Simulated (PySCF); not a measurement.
# Run report: C3H9Si (charge +1), geometry relaxation

C3H9Si, charge +1, computed with PBE0-D3(BJ)/def2-SVP geometry optimisation, gas phase (PySCF 2.14.0).

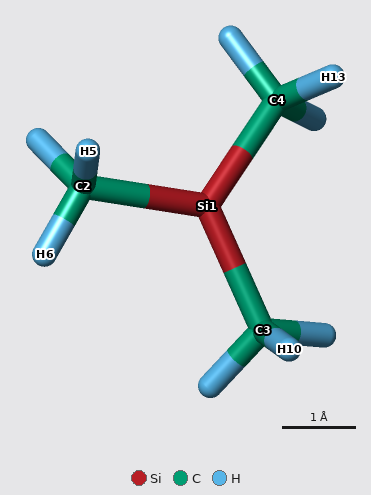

The input geometry (stick view, seen at a tilt; atoms are numbered from 1 in the order of the input).

## Input file
```
{"job": {"xc": "PBE0", "basis": "def2-SVP", "d3": "d3bj", "grid": 1, "kind": "geom"}, "charge": 1, "multiplicity": 1}
Si     0.061169     0.424544     0.478929
C     -0.053022     1.856697    -0.733251
C     -1.495511    -0.246751     1.290945
C      1.736975    -0.299719     0.926949
H      0.290704     2.785025    -0.276797
H     -1.074571     2.024885    -1.075448
H      0.566986     1.691460    -1.614619
H     -2.313868    -0.347053     0.577581
H     -1.331159    -1.224064     1.745734
H     -1.844314     0.420821     2.079005
H      1.704229    -1.388002     0.985387
H      2.507620    -0.029925     0.204233
H      2.069250     0.058790     1.901402
```

The first line tells a small driver script what to run in PySCF; the rest is the geometry in Å.

Command:
```bash
OMP_NUM_THREADS=1 python <driver script> task.json out
```

## What the program printed
```
step   0  E = -408.52918130  max force = 0.019021
step   1  E = -408.52939991  max force = 0.012783
step   2  E = -408.53285585  max force = 0.006369
step   3  E = -408.53403820  max force = 0.001051
step   4  E = -408.53405887  max force = 0.000347
step   5  E = -408.53406751  max force = 0.000279
optimisation converged
```

## Trajectory as extended XYZ (Å, eV, eV/Å), 6 frames, from step=0 to step=5
```
13
Properties=species:S:1:pos:R:3:forces:R:3 step=0 energy=-11116.64525
Si    0.0612    0.4245    0.4789    0.0098   0.0890   0.1102
C    -0.0530    1.8567   -0.7332   -0.2232  -0.9691   0.5149
C    -1.4955   -0.2467    1.2910    0.9781   0.0297  -0.5569
C     1.7370   -0.2997    0.9270   -0.8656   0.3664  -0.6176
H     0.2907    2.7850   -0.2768    0.2616   0.3683   0.3575
H    -1.0746    2.0249   -1.0755   -0.3968  -0.0308   0.0169
H     0.5670    1.6915   -1.6146    0.3891  -0.1664  -0.2562
H    -2.3139   -0.3471    0.5776   -0.2684   0.1155  -0.3848
H    -1.3312   -1.2241    1.7457    0.2148  -0.2954   0.1593
H    -1.8443    0.4208    2.0790   -0.0752   0.4673   0.3303
H     1.7042   -1.3880    0.9854   -0.1941  -0.4277   0.0886
H     2.5076   -0.0299    0.2042    0.1682   0.2209  -0.2879
H     2.0692    0.0588    1.9014    0.0017   0.2325   0.5258
13
Properties=species:S:1:pos:R:3:forces:R:3 step=1 energy=-11116.65120
Si    0.0589    0.4141    0.4748    0.0073   0.0601   0.0157
C    -1.3559    1.3926   -0.1771    0.6573   0.1438  -0.1868
C    -0.2317   -0.9255    1.7010   -0.5407   0.3720  -0.2304
C     1.7712    0.8213   -0.0610   -0.1041  -0.5157   0.4838
H    -1.2537    2.4078    0.2581   -0.0540  -0.0190  -0.0391
H    -2.3879    1.0505   -0.0539   -0.0059  -0.2270   0.1544
H    -1.1132    1.5151   -1.2506   -0.2216   0.0919   0.0101
H    -1.1639   -1.4046    1.3437    0.0703  -0.1523   0.1869
H     0.5332   -1.6808    1.9071    0.2287   0.0708  -0.1388
H    -0.5104   -0.4245    2.6508    0.0117  -0.0580  -0.0136
H     2.2582   -0.1700   -0.1389    0.1843   0.1557  -0.0936
H     1.9567    1.4112   -0.9642   -0.2475   0.0875  -0.0955
H     2.2618    1.3178    0.8012    0.0142  -0.0099  -0.0531
13
Properties=species:S:1:pos:R:3:forces:R:3 step=2 energy=-11116.74524
Si    0.0589    0.4128    0.4718   -0.0019   0.0116   0.0022
C    -1.3274    1.4009   -0.1883    0.2058   0.1542  -0.2024
C    -0.2584   -0.9099    1.6903   -0.3275   0.0352  -0.0373
C     1.7697    0.7968   -0.0388    0.1176  -0.2721   0.1695
H    -1.2430    2.4172    0.2452   -0.0450  -0.0090  -0.0053
H    -2.3425    1.0210   -0.0194    0.0178  -0.0899   0.0913
H    -1.1449    1.5310   -1.2714   -0.1155   0.0342   0.0258
H    -1.1717   -1.4406    1.3637    0.0577  -0.0661   0.0911
H     0.5508   -1.6275    1.8738    0.1052   0.0611  -0.0496
H    -0.5304   -0.4206    2.6467    0.0249  -0.0314   0.0093
H     2.2983   -0.1671   -0.1572    0.0706   0.0954  -0.0487
H     1.8976    1.4105   -0.9392   -0.1192   0.0555  -0.0149
H     2.2665    1.3006    0.8140    0.0096   0.0212  -0.0310
13
Properties=species:S:1:pos:R:3:forces:R:3 step=3 energy=-11116.77742
Si    0.0573    0.4068    0.4644    0.0014  -0.0112  -0.0072
C    -1.3086    1.4172   -0.2086    0.0004   0.0377  -0.0452
C    -0.2890   -0.9065    1.6875   -0.0541  -0.0218   0.0090
C     1.7807    0.7709   -0.0221    0.0470  -0.0317   0.0061
H    -1.2388    2.4334    0.2255   -0.0029  -0.0070   0.0244
H    -2.3037    1.0079    0.0138   -0.0050   0.0034   0.0161
H    -1.1917    1.5516   -1.2978   -0.0021  -0.0245   0.0026
H    -1.1769   -1.4917    1.3939    0.0138  -0.0040  -0.0173
H     0.5649   -1.5774    1.8561    0.0121   0.0078   0.0114
H    -0.5522   -0.4251    2.6494    0.0215   0.0129   0.0056
H     2.3490   -0.1604   -0.1851   -0.0175  -0.0019  -0.0150
H     1.8522    1.4155   -0.9094   -0.0001   0.0185   0.0063
H     2.2801    1.2827    0.8235   -0.0144   0.0220   0.0031
13
Properties=species:S:1:pos:R:3:forces:R:3 step=4 energy=-11116.77798
Si    0.0577    0.4048    0.4618   -0.0024  -0.0045  -0.0025
C    -1.3078    1.4176   -0.2100   -0.0065   0.0149  -0.0158
C    -0.2918   -0.9064    1.6867   -0.0100  -0.0146   0.0070
C     1.7826    0.7692   -0.0218    0.0178  -0.0042  -0.0017
H    -1.2355    2.4331    0.2256    0.0030  -0.0039   0.0074
H    -2.3019    1.0093    0.0201   -0.0004   0.0044   0.0054
H    -1.1967    1.5481   -1.3000   -0.0014  -0.0108   0.0012
H    -1.1760   -1.4961    1.3920    0.0071  -0.0009  -0.0088
H     0.5655   -1.5723    1.8594    0.0009   0.0024   0.0080
H    -0.5551   -0.4216    2.6471    0.0061   0.0072  -0.0018
H     2.3509   -0.1608   -0.1911   -0.0086  -0.0008  -0.0067
H     1.8523    1.4200   -0.9049    0.0027   0.0065   0.0052
H     2.2792    1.2800    0.8262   -0.0082   0.0041   0.0031
13
Properties=species:S:1:pos:R:3:forces:R:3 step=5 energy=-11116.77821
Si    0.0570    0.4026    0.4593    0.0017   0.0012  -0.0013
C    -1.3076    1.4184   -0.2115   -0.0072  -0.0096   0.0128
C    -0.2922   -0.9073    1.6866    0.0144   0.0009  -0.0009
C     1.7827    0.7681   -0.0219   -0.0077   0.0134  -0.0050
H    -1.2292    2.4337    0.2231    0.0063   0.0014  -0.0066
H    -2.3019    1.0146    0.0260    0.0004   0.0027  -0.0017
H    -1.2016    1.5432   -1.3025   -0.0007   0.0006  -0.0010
H    -1.1720   -1.5021    1.3895   -0.0014  -0.0016   0.0017
H     0.5680   -1.5680    1.8657   -0.0031   0.0009   0.0000
H    -0.5585   -0.4182    2.6440   -0.0092   0.0005  -0.0038
H     2.3496   -0.1611   -0.1984    0.0027   0.0003  -0.0002
H     1.8529    1.4265   -0.8994    0.0021  -0.0014   0.0021
H     2.2763    1.2747    0.8305    0.0017  -0.0094   0.0038
```

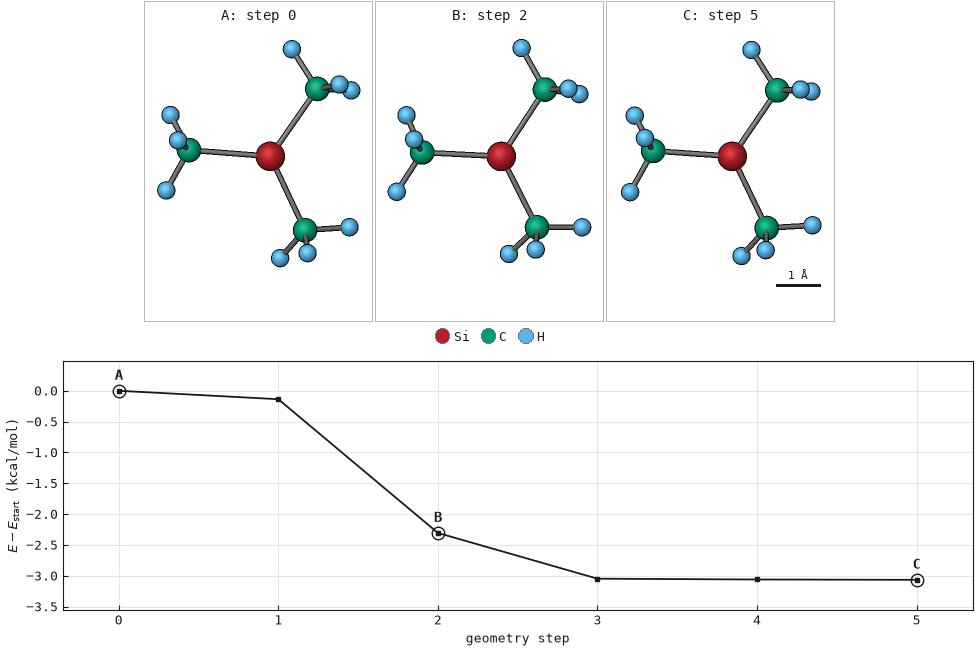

Frames of the relaxation (ball-and-stick view, seen on its broad side) above the curves, on which the letters mark them (steps are counted from 0).

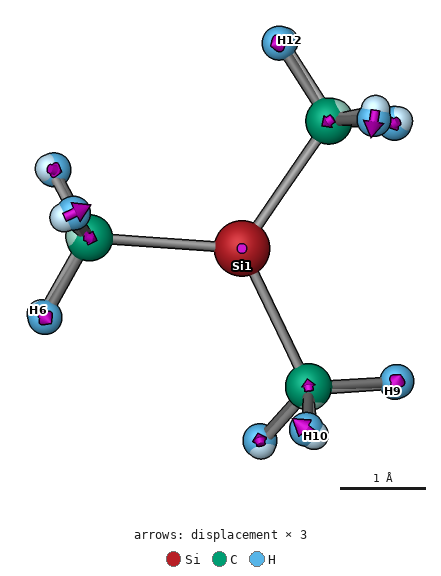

Start (faint) and end (solid) with the displacements as pink arrows, magnified 3 times (ball-and-stick view, seen on its broad side). The two geometries are laid on each other by the best rigid fit. After 5 geometry steps the energy has fallen by 3.07 kcal/mol. The largest force component goes from 0.98 to 0.014 eV/Å. The largest moves after the best rigid fit, 0.12 Å, are those of H5 and H13. Largest moves by element: H 0.12 Å, C 0.06 Å, Si 0.03 Å. Among the contacts that change: Si1–C2 1.880 → 1.829 Å, C2–H5 1.090 → 1.107 Å, C2–H6 1.090 → 1.099 Å. Among the angles that change: Si1–C3–H10 111.0° → 108.0°, H8–C3–H9 107.7° → 110.1°. (Atoms are counted from 1 in the order of the input.)

## Summary

```csv
quantity,value
outcome,converged
total energy,−408.534068 hartree
point group,C1
hardware,"1 CPU thread, shared host"
wall time,16 s
peak memory,0.5 GiB
```

Hardware used: one thread of Arm Neoverse V2. The machine was shared with other jobs.
